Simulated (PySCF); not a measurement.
# CH4As (SMILES C[AsH]): UHF/3-21G

Aim: the vertical ionisation energy of CH4As at UHF/3-21G, from 2 runs. Input form: a Python script.

The results are computed with PySCF 2.14.0.

## 1. Starting point

The species is CH4As (6 atoms), typed as a doublet with charge 0. SMILES: `C[AsH]`. The coordinates come from a PBE0-D4/def2-TZVP relaxation.

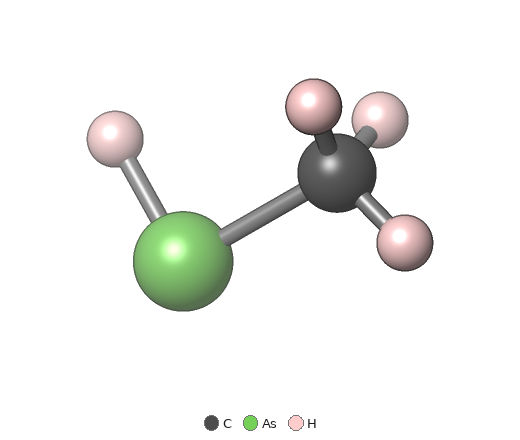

Viewed from a chosen angle; carbon dark grey, arsenic green, hydrogen pink.

## 2. A single-point energy at UHF/3-21G

input.py

```python
# C[AsH]
from pyscf import gto, scf

mol = gto.M(
    atom='''
C      0.042141    -0.686726    -0.811259
As     0.603579     0.229224     2.747284
H     -1.954166    -0.499833    -1.293518
H      0.629657    -2.638058    -1.105112
H      1.136859     0.545186    -2.050731
H     -0.378323     2.929264     2.426030
''',
    max_memory=1860,
    spin=1,
    unit='bohr',
    basis='3-21g',
    verbose=3,
)

mf = scf.UHF(mol)
mf.conv_tol = 1e-10
mf.kernel()
if not mf.converged:
    mf = mf.newton().run(mf.mo_coeff, mf.mo_occ)

etot = mf.e_tot
print('Final energy', etot)
```

On the command line:

```console
$ OMP_NUM_THREADS=1 python input.py
```

The log of the run:

```text
converged SCF energy = -2263.3884347358  <S^2> = 0.75815272  2S+1 = 2.0081362
Final energy -2263.3884347357953
```

Run time: 0.64 s. Hardware: 1 thread of Arm Neoverse V2, shared host; peak memory 0.1 GiB.

## 3. The singlet cation, same level

geometry.xyz

```xyz
6
CH4As
C      0.022300    -0.363400    -0.429300
As     0.319400     0.121300     1.453800
H     -1.034100    -0.264500    -0.684500
H      0.333200    -1.396000    -0.584800
H      0.601600     0.288500    -1.085200
H     -0.200200     1.550100     1.283800
```

job.py

```python
from pyscf import gto, scf

mol = gto.Mole()
mol.atom = 'geometry.xyz'
mol.max_memory = 1860
mol.charge = 1
mol.verbose = 4
mol.basis = '3-21g'
mol.spin = 0
mol.build()

calc0 = scf.RHF(mol)
calc0.conv_tol = 1e-10
calc0.kernel()
if not calc0.converged:
    calc0 = calc0.newton().run(calc0.mo_coeff, calc0.mo_occ)

etot = calc0.e_tot
print(f'total energy: {etot:.8f} hartree')
```

On the command line:

```console
$ OMP_NUM_THREADS=1 python job.py
```

The log of the run:

```text
PySCF version 2.14.0

[INPUT] num. atoms = 6
[INPUT] num. electrons = 42
[INPUT] charge = 1
[INPUT] spin (= nelec alpha-beta = 2S) = 0
[INPUT] symmetry False subgroup None
[INPUT] Mole.unit = angstrom
[INPUT] Symbol           X                Y                Z      unit          X                Y                Z       unit  Magmom
[INPUT]  1 C      0.022300000000  -0.363400000000  -0.429300000000 AA    0.042140892578  -0.686726473667  -0.811259425276 Bohr   0.0
[INPUT]  2 As     0.319400000000   0.121300000000   1.453800000000 AA    0.603578524186   0.229223778910   2.747283839893 Bohr   0.0
[INPUT]  3 H     -1.034100000000  -0.264500000000  -0.684500000000 AA   -1.954165785413  -0.499832559947  -1.293517532265 Bohr   0.0
[INPUT]  4 H      0.333200000000  -1.396000000000  -0.584800000000 AA    0.629656744705  -2.638057669893  -1.105111837646 Bohr   0.0
[INPUT]  5 H      0.601600000000   0.288500000000  -1.085200000000 AA    1.136859236538   0.545185986937  -2.050730790378 Bohr   0.0
[INPUT]  6 H     -0.200200000000   1.550100000000   1.283800000000 AA   -0.378323170138   2.929264465688   2.426030398717 Bohr   0.0

nuclear repulsion = 96.5819792347723
number of shells = 23
number of NR pGTOs = 81
number of NR cGTOs = 39
basis = 3-21g
ecp = {}

******** <class 'pyscf.scf.hf.RHF'> ********
method = RHF
initial guess = minao
damping factor = 0
level_shift factor = 0
DIIS = <class 'pyscf.scf.diis.CDIIS'>
diis_start_cycle = 1
diis_space = 8
diis_damp = 0
SCF conv_tol = 1e-10
SCF conv_tol_grad = None
SCF max_cycles = 50
direct_scf = True
direct_scf_tol = 1e-13
Set gradient conv threshold to 1e-05
Initial guess from minao.
init E= -2261.12211802139
  HOMO = -0.325549458034337  LUMO = -0.187188880741075  gap/eV = 3.76498
cycle= 1 E= -2263.06079478343  delta_E= -1.94  |g|= 0.241  |ddm|= 2.11
  HOMO = -0.669190577919864  LUMO = -0.304826861244755  gap/eV = 9.91484
cycle= 2 E= -2263.08516183578  delta_E= -0.0244  |g|= 0.0757  |ddm|= 0.449
  HOMO = -0.641997369541676  LUMO = -0.277496371480412  gap/eV = 9.91858
cycle= 3 E= -2263.08701225248  delta_E= -0.00185  |g|= 0.0262  |ddm|= 0.0908
  HOMO = -0.641671312249885  LUMO = -0.273889762892711  gap/eV = 10.00785
cycle= 4 E= -2263.08735619226  delta_E= -0.000344  |g|= 0.00657  |ddm|= 0.0329
  HOMO = -0.642838363043353  LUMO = -0.275152232151557  gap/eV = 10.00525
cycle= 5 E= -2263.08740179588  delta_E= -4.56e-05  |g|= 0.00203  |ddm|= 0.017
  HOMO = -0.642376458625687  LUMO = -0.274599494155703  gap/eV = 10.00772
cycle= 6 E= -2263.0874064074  delta_E= -4.61e-06  |g|= 0.000368  |ddm|= 0.00592
  HOMO = -0.642339794645055  LUMO = -0.274576603200166  gap/eV = 10.00735
cycle= 7 E= -2263.0874065343  delta_E= -1.27e-07  |g|= 4.21e-05  |ddm|= 0.00108
  HOMO = -0.642333112503735  LUMO = -0.274573914268834  gap/eV = 10.00724
cycle= 8 E= -2263.08740653572  delta_E= -1.42e-09  |g|= 5.8e-06  |ddm|= 0.000127
  HOMO = -0.642332800154966  LUMO = -0.274574086116213  gap/eV = 10.00722
cycle= 9 E= -2263.08740653575  delta_E= -3e-11  |g|= 9.07e-07  |ddm|= 2.29e-05
  HOMO = -0.642332714804839  LUMO = -0.274574034998799  gap/eV = 10.00722
Extra cycle  E= -2263.08740653575  delta_E= -3.18e-12  |g|= 3.28e-07  |ddm|= 2.42e-06
converged SCF energy = -2263.08740653575
total energy: -2263.08740654 hartree
```

It took 0.54 s on 1 thread of Arm Neoverse V2, shared host; peak memory 0.1 GiB.

## 4. Summary of results

At UHF/3-21G:

| quantity | value |
| --- | --- |
| doublet CH4As: total energy | -2263.38843 Eh |
| doublet CH4As: dipole moment | 0.99 D |
| doublet CH4As: HOMO energy (highest over α and β) | -8.92 eV |
| doublet CH4As: LUMO energy (lowest over α and β) | 1.38 eV |
| doublet CH4As: ⟨S²⟩ | 0.758 |
| singlet cation: total energy | -2263.08741 Eh |
| singlet cation: HOMO energy | -17.48 eV |
| singlet cation: LUMO energy | -7.47 eV |
| singlet cation: HOMO–LUMO gap | 10.01 eV |
| vertical ionisation energy (to the singlet cation) | 8.191 eV |

**Reading.** Removing an electron at fixed nuclei costs 8.19 eV (790 kJ/mol). The negative HOMO energy of the first species, 8.92 eV, lies 0.73 eV above that difference. Mulliken charges (doublet CH4As) run from -1.02 on C1 to +0.47 on As2. Mulliken charges (singlet cation) run from -1.12 on C1 to +1.17 on As2; they depend strongly on the basis.
